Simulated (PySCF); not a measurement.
# Run report: C₂H₁₀BNSi, geometry relaxation

C₂H₁₀BNSi, SMILES C[SiH](C)BN, computed with PBE0-D3(BJ)/def2-SVP geometry optimisation, gas phase (PySCF 2.14.0).

It belongs to a series of runs on one base structure; here: terminal Si group replaced by H.

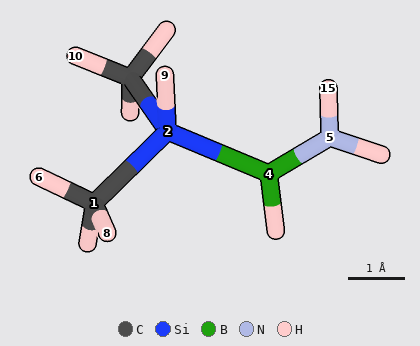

Figure 1. The input geometry (stick view, seen at a tilt; atoms are numbered from 1 in the order of the input).

### The input
```
{"job": {"xc": "PBE0", "basis": "def2-SVP", "d3": "d3bj", "grid": 1, "shake": 0.01, "kind": "geom"}, "charge": 0, "multiplicity": 1}
C     -1.804580    -1.003420    -0.296620
Si    -0.277480    -0.075710     0.349750
C     -0.658770     1.799210     0.158640
B      1.436130    -0.582170    -0.550460
N      2.573930    -0.684130     0.163610
H     -2.730280    -0.641060     0.202950
H     -1.953480    -0.802800    -1.363640
H     -1.730630    -2.046400    -0.163870
H     -0.281070    -0.301650     1.843770
H     -1.590240     2.069540     0.630080
H      0.124340     2.399180     0.649510
H     -0.674880     2.093050    -0.872380
H      1.465140    -0.801570    -1.708620
H      3.454200    -0.917730    -0.216030
H      2.632370    -0.521730     1.166070
```

The first line tells a small driver script what to run in PySCF; the rest is the geometry in Å.

Run as:
```bash
OMP_NUM_THREADS=1 python <driver script> task.json out
```

### Log
```
step   0  E = -450.84586954  max force = 0.036620
step   1  E = -450.85270144  max force = 0.007896
step   2  E = -450.85300368  max force = 0.001950
step   3  E = -450.85307077  max force = 0.001060
step   4  E = -450.85312252  max force = 0.001464
step   5  E = -450.85319765  max force = 0.001520
step   6  E = -450.85327313  max force = 0.001297
step   7  E = -450.85333926  max force = 0.000868
step   8  E = -450.85336580  max force = 0.000462
step   9  E = -450.85337489  max force = 0.000289
optimisation converged
```

### Trajectory as extended XYZ (Å, eV, eV/Å), 10 frames, from step=0 to step=9
```
15
Properties=species:S:1:pos:R:3:forces:R:3 step=0 energy=-12268.14099
C    -1.8046   -1.0034   -0.2966   -0.3354   1.8831  -0.0703
Si   -0.2775   -0.0757    0.3498   -1.0508   0.6234   0.2165
C    -0.6588    1.7992    0.1586    1.0967  -0.6779   0.6951
B     1.4361   -0.5822   -0.5505   -1.6423   0.1736  -0.1923
N     2.5739   -0.6841    0.1636    0.7613   0.1739   1.7879
H    -2.7303   -0.6411    0.2029    0.3743  -0.1424   0.0011
H    -1.9535   -0.8028   -1.3636    0.0868  -0.0106  -0.2579
H    -1.7306   -2.0464   -0.1639    0.0953  -1.7796   0.2433
H    -0.2811   -0.3016    1.8438    0.2543  -0.0827  -0.0216
H    -1.5902    2.0695    0.6301   -0.7682   0.0740   0.2672
H     0.1243    2.3992    0.6495    0.0641  -0.0243  -0.0001
H    -0.6749    2.0930   -0.8724   -0.1259   0.2694  -1.0266
H     1.4651   -0.8016   -1.7086    0.1010  -0.1201  -0.8587
H     3.4542   -0.9177   -0.2160    1.1993  -0.3336  -0.6317
H     2.6324   -0.5217    1.1661   -0.1105  -0.0262  -0.1517
15
Properties=species:S:1:pos:R:3:forces:R:3 step=1 energy=-12268.32690
C    -1.7375   -0.9189   -0.2585    0.0202  -0.4060   0.0829
Si   -0.2221    0.0029    0.3892    0.1855   0.0303  -0.0140
C    -0.4581    1.8695    0.1485   -0.1943   0.0286  -0.0619
B     1.4950   -0.5773   -0.5108    0.0694  -0.0058   0.0708
N     2.6715   -0.7215    0.2225   -0.0049  -0.0751  -0.2418
H    -2.6456   -0.5995    0.2722   -0.0797   0.0376   0.0178
H    -1.8840   -0.7263   -1.3320    0.0179   0.0342  -0.0355
H    -1.6455   -2.0198   -0.1279    0.0222   0.3715  -0.0228
H    -0.0935   -0.2392    1.8758   -0.0735   0.0074  -0.0287
H    -1.4056    2.1978    0.6124    0.0825   0.0082  -0.0610
H     0.3587    2.4382    0.6157    0.0543  -0.0014   0.0435
H    -0.4856    2.1492   -0.9208   -0.0235  -0.0960   0.1220
H     1.5481   -0.7687   -1.7091    0.0698   0.0100  -0.0149
H     3.5684   -0.9707   -0.1877   -0.1746   0.0341   0.0643
H     2.7088   -0.6019    1.2259    0.0285   0.0223   0.0792
15
Properties=species:S:1:pos:R:3:forces:R:3 step=2 energy=-12268.33512
C    -1.7309   -0.9138   -0.2552   -0.0459  -0.0975   0.0201
Si   -0.2186    0.0103    0.3937    0.1003   0.0256   0.0051
C    -0.4701    1.8715    0.1502   -0.0444   0.0280   0.0251
B     1.4988   -0.5719   -0.5065   -0.0227   0.0092   0.0046
N     2.6733   -0.7368    0.2196   -0.0425  -0.0307  -0.0322
H    -2.6466   -0.5947    0.2680    0.0130   0.0104  -0.0170
H    -1.8678   -0.7221   -1.3313    0.0068   0.0086  -0.0017
H    -1.6293   -2.0036   -0.1201    0.0086   0.0583  -0.0032
H    -0.1084   -0.2326    1.8793   -0.0266  -0.0009   0.0049
H    -1.4182    2.2012    0.6055    0.0142   0.0038  -0.0078
H     0.3459    2.4445    0.6175    0.0031  -0.0040  -0.0074
H    -0.4976    2.1355   -0.9191   -0.0019  -0.0246   0.0023
H     1.5608   -0.7549   -1.7063    0.0211   0.0127  -0.0076
H     3.5561   -0.9965   -0.2048    0.0010   0.0009   0.0271
H     2.7255   -0.6223    1.2249    0.0158   0.0003  -0.0123
15
Properties=species:S:1:pos:R:3:forces:R:3 step=3 energy=-12268.33695
C    -1.7229   -0.9125   -0.2516   -0.0167   0.0327  -0.0127
Si   -0.2124    0.0187    0.3960    0.0074   0.0210   0.0049
C    -0.4777    1.8777    0.1515    0.0066   0.0004   0.0297
B     1.4997   -0.5644   -0.5116   -0.0130   0.0025  -0.0248
N     2.6681   -0.7540    0.2159   -0.0138  -0.0163   0.0545
H    -2.6407   -0.5937    0.2678    0.0114   0.0038  -0.0073
H    -1.8564   -0.7221   -1.3286    0.0018  -0.0038   0.0036
H    -1.6144   -1.9978   -0.1134    0.0017  -0.0545   0.0065
H    -0.1094   -0.2275    1.8815    0.0046   0.0006   0.0043
H    -1.4253    2.2060    0.6064   -0.0084  -0.0009   0.0098
H     0.3381    2.4567    0.6121   -0.0038   0.0016  -0.0162
H    -0.5101    2.1309   -0.9193    0.0024   0.0036  -0.0245
H     1.5671   -0.7343   -1.7135   -0.0022   0.0188   0.0025
H     3.5519   -1.0202   -0.2002    0.0220  -0.0096  -0.0291
H     2.7172   -0.6496    1.2224    0.0001   0.0002  -0.0012
15
Properties=species:S:1:pos:R:3:forces:R:3 step=4 energy=-12268.33835
C    -1.7130   -0.9121   -0.2485    0.0200   0.0753  -0.0243
Si   -0.2076    0.0302    0.4000   -0.0486   0.0089   0.0116
C    -0.4874    1.8868    0.1519    0.0252  -0.0195   0.0067
B     1.5016   -0.5526   -0.5110   -0.0099  -0.0003  -0.0112
N     2.6643   -0.7768    0.2155    0.0101  -0.0144   0.0355
H    -2.6338   -0.5938    0.2648    0.0006  -0.0019   0.0031
H    -1.8419   -0.7259   -1.3269   -0.0015  -0.0106   0.0026
H    -1.5979   -1.9954   -0.1051   -0.0054  -0.0735   0.0094
H    -0.1094   -0.2177    1.8857    0.0194   0.0047   0.0010
H    -1.4355    2.2116    0.6076   -0.0126  -0.0035   0.0140
H     0.3268    2.4745    0.6038   -0.0034   0.0043  -0.0122
H    -0.5255    2.1296   -0.9213   -0.0003   0.0160  -0.0191
H     1.5729   -0.7021   -1.7153   -0.0124   0.0232   0.0010
H     3.5418   -1.0499   -0.2097    0.0266  -0.0082  -0.0077
H     2.7175   -0.6927    1.2239   -0.0077  -0.0004  -0.0104
15
Properties=species:S:1:pos:R:3:forces:R:3 step=5 energy=-12268.34040
C    -1.6949   -0.9126   -0.2429    0.0473   0.0679  -0.0191
Si   -0.2002    0.0500    0.4062   -0.0781  -0.0155   0.0136
C    -0.5043    1.9013    0.1510    0.0315  -0.0282  -0.0315
B     1.5061   -0.5294   -0.5106    0.0261  -0.0135  -0.0091
N     2.6577   -0.8165    0.2119    0.0268  -0.0074   0.0332
H    -2.6208   -0.5962    0.2617   -0.0069  -0.0098   0.0079
H    -1.8182   -0.7367   -1.3236   -0.0039  -0.0134   0.0013
H    -1.5704   -1.9944   -0.0890   -0.0135  -0.0401   0.0075
H    -0.1024   -0.1987    1.8918    0.0253   0.0099  -0.0005
H    -1.4522    2.2181    0.6128   -0.0087  -0.0027   0.0125
H     0.3076    2.5046    0.5856   -0.0027   0.0038   0.0000
H    -0.5560    2.1304   -0.9254   -0.0071   0.0207   0.0006
H     1.5821   -0.6345   -1.7192   -0.0180   0.0259  -0.0058
H     3.5308   -1.0989   -0.2177   -0.0030   0.0004  -0.0106
H     2.7079   -0.7725    1.2228   -0.0150   0.0020   0.0000
15
Properties=species:S:1:pos:R:3:forces:R:3 step=6 energy=-12268.34245
C    -1.6730   -0.9163   -0.2361    0.0383   0.0239   0.0030
Si   -0.1914    0.0691    0.4106   -0.0667  -0.0294  -0.0131
C    -0.5222    1.9139    0.1471    0.0161  -0.0186  -0.0480
B     1.5138   -0.5010   -0.5132    0.0187  -0.0073   0.0318
N     2.6459   -0.8558    0.2110    0.0341  -0.0125  -0.0259
H    -2.6044   -0.6034    0.2606   -0.0123  -0.0104   0.0060
H    -1.7933   -0.7543   -1.3193   -0.0023  -0.0073  -0.0007
H    -1.5400   -1.9966   -0.0693   -0.0125   0.0072   0.0025
H    -0.0861   -0.1768    1.8962    0.0193   0.0115  -0.0019
H    -1.4676    2.2207    0.6209   -0.0009   0.0026   0.0071
H     0.2875    2.5337    0.5618   -0.0004   0.0013   0.0121
H    -0.5938    2.1328   -0.9308   -0.0104   0.0130   0.0161
H     1.5988   -0.5477   -1.7250    0.0001   0.0178   0.0026
H     3.5158   -1.1437   -0.2224   -0.0072   0.0050   0.0105
H     2.6827   -0.8608    1.2233   -0.0139   0.0031  -0.0022
15
Properties=species:S:1:pos:R:3:forces:R:3 step=7 energy=-12268.34425
C    -1.6476   -0.9221   -0.2281    0.0156  -0.0244   0.0208
Si   -0.1849    0.0924    0.4164   -0.0035  -0.0383  -0.0038
C    -0.5483    1.9285    0.1394    0.0010  -0.0040  -0.0446
B     1.5280   -0.4632   -0.5048    0.0263  -0.0037  -0.0016
N     2.6383   -0.9072    0.2049   -0.0139  -0.0054  -0.0139
H    -2.5881   -0.6137    0.2549   -0.0052  -0.0008   0.0021
H    -1.7607   -0.7816   -1.3149   -0.0006   0.0011  -0.0032
H    -1.5055   -1.9989   -0.0409   -0.0030   0.0380  -0.0037
H    -0.0726   -0.1442    1.9029   -0.0024   0.0114   0.0005
H    -1.4908    2.2238    0.6271    0.0068   0.0024   0.0010
H     0.2567    2.5676    0.5331    0.0029  -0.0028   0.0179
H    -0.6432    2.1363   -0.9390   -0.0068   0.0030   0.0198
H     1.6291   -0.4266   -1.7155    0.0062   0.0089  -0.0086
H     3.5048   -1.1956   -0.2351   -0.0233   0.0126   0.0068
H     2.6576   -0.9818    1.2147   -0.0001   0.0017   0.0107
15
Properties=species:S:1:pos:R:3:forces:R:3 step=8 energy=-12268.34497
C    -1.6343   -0.9258   -0.2223   -0.0122  -0.0238   0.0214
Si   -0.1791    0.1023    0.4152    0.0085  -0.0176  -0.0213
C    -0.5580    1.9343    0.1342   -0.0061   0.0057  -0.0173
B     1.5361   -0.4428   -0.5084   -0.0044   0.0063   0.0123
N     2.6252   -0.9332    0.2030   -0.0116  -0.0036  -0.0214
H    -2.5777   -0.6191    0.2567    0.0016   0.0021  -0.0020
H    -1.7471   -0.7966   -1.3104   -0.0003   0.0034  -0.0009
H    -1.4871   -1.9994   -0.0243    0.0032   0.0218  -0.0038
H    -0.0603   -0.1279    1.9021   -0.0029   0.0047   0.0021
H    -1.4964    2.2245    0.6327    0.0047   0.0030   0.0000
H     0.2465    2.5804    0.5180    0.0022  -0.0048   0.0113
H    -0.6680    2.1396   -0.9429    0.0000  -0.0006   0.0088
H     1.6539   -0.3597   -1.7156    0.0161  -0.0015   0.0034
H     3.4941   -1.2197   -0.2325   -0.0027   0.0045   0.0048
H     2.6249   -1.0430    1.2099    0.0041   0.0004   0.0026
15
Properties=species:S:1:pos:R:3:forces:R:3 step=9 energy=-12268.34522
C    -1.6347   -0.9270   -0.2200   -0.0135  -0.0083   0.0092
Si   -0.1786    0.1028    0.4117    0.0056  -0.0027  -0.0148
C    -0.5578    1.9350    0.1322   -0.0055   0.0046   0.0003
B     1.5382   -0.4385   -0.5109   -0.0132   0.0073   0.0048
N     2.6210   -0.9394    0.2021   -0.0029  -0.0032  -0.0048
H    -2.5772   -0.6194    0.2600    0.0027   0.0031  -0.0007
H    -1.7498   -0.8009   -1.3083   -0.0012   0.0020   0.0001
H    -1.4862   -1.9994   -0.0192    0.0040   0.0024  -0.0015
H    -0.0578   -0.1247    1.8990   -0.0001   0.0004   0.0015
H    -1.4942    2.2257    0.6342    0.0012   0.0008  -0.0003
H     0.2482    2.5788    0.5169    0.0015  -0.0035   0.0034
H    -0.6705    2.1434   -0.9438    0.0035   0.0001  -0.0001
H     1.6653   -0.3426   -1.7162    0.0100  -0.0022   0.0031
H     3.4925   -1.2219   -0.2304    0.0044   0.0000   0.0009
H     2.6145   -1.0581    1.2081    0.0036  -0.0008  -0.0011
```

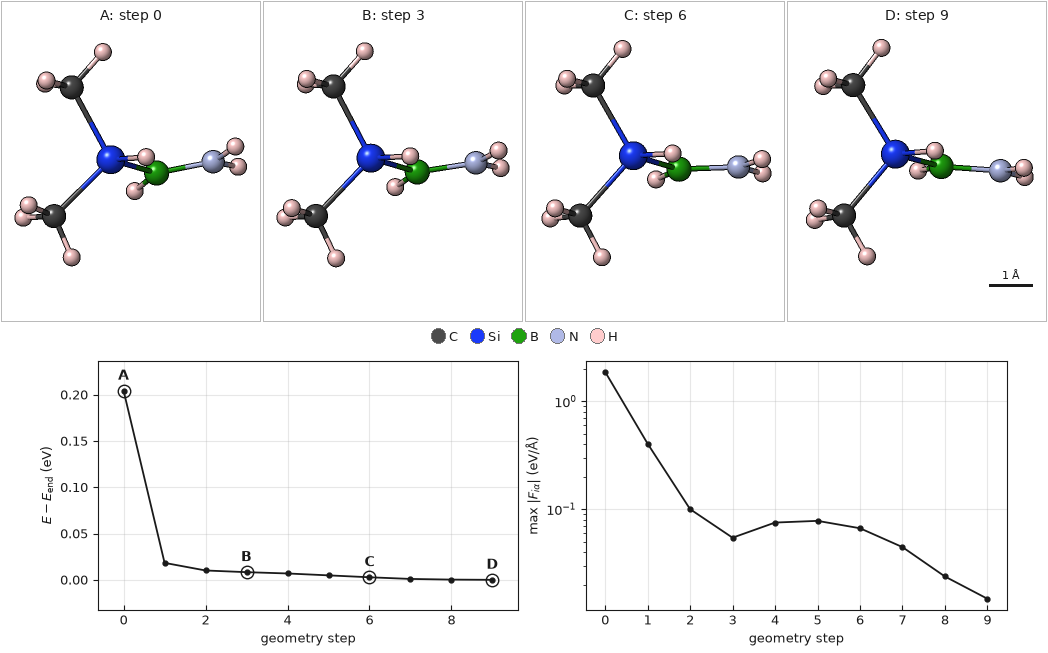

Figure 2. Frames of the relaxation (ball-and-stick view, seen at a tilt) above the curves, on which the letters mark them (steps are counted from 0).

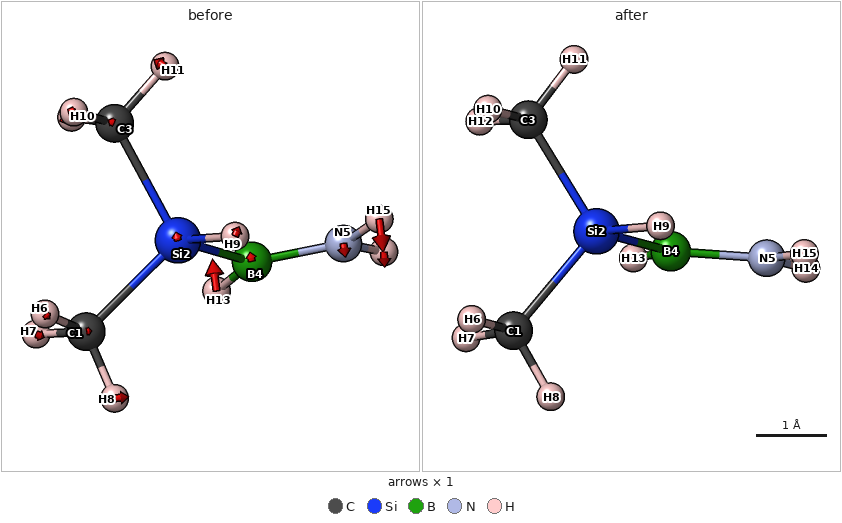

Figure 3. Before (left) and after (right) the relaxation, at one scale (ball-and-stick view, seen at a tilt). The red arrows give the displacements, at true length. Over 9 geometry steps the energy falls by 0.204 eV. The largest force component goes from 1.9 to 0.015 eV/Å. The largest move after the best rigid fit is that of H15, 0.51 Å. By element the largest moves are H 0.51 Å, N 0.22 Å, B 0.16 Å, Si 0.14 Å, C 0.12 Å. Distances before and after: C1–H8 1.054 → 1.101 Å, B4–N5 1.347 → 1.390 Å, B4–H13 1.179 → 1.216 Å, Si2–C3 1.923 → 1.892 Å. Among the angles that change: B4–Si2–H9 114.1° → 109.9°, C3–Si2–H9 104.1° → 107.9°, C1–Si2–B4 114.3° → 110.8°. (Atoms are counted from 1 in the order of the input.)

### Results in brief

- outcome: converged
- total energy: −450.853375 hartree
- dipole moment: 1.87 D
- point group: Cs
- hardware: 1 CPU thread, shared host
- wall time: 58 s
- peak memory: 0.52 GiB

Hardware: one thread of Arm Neoverse V1. The machine was shared with other jobs.
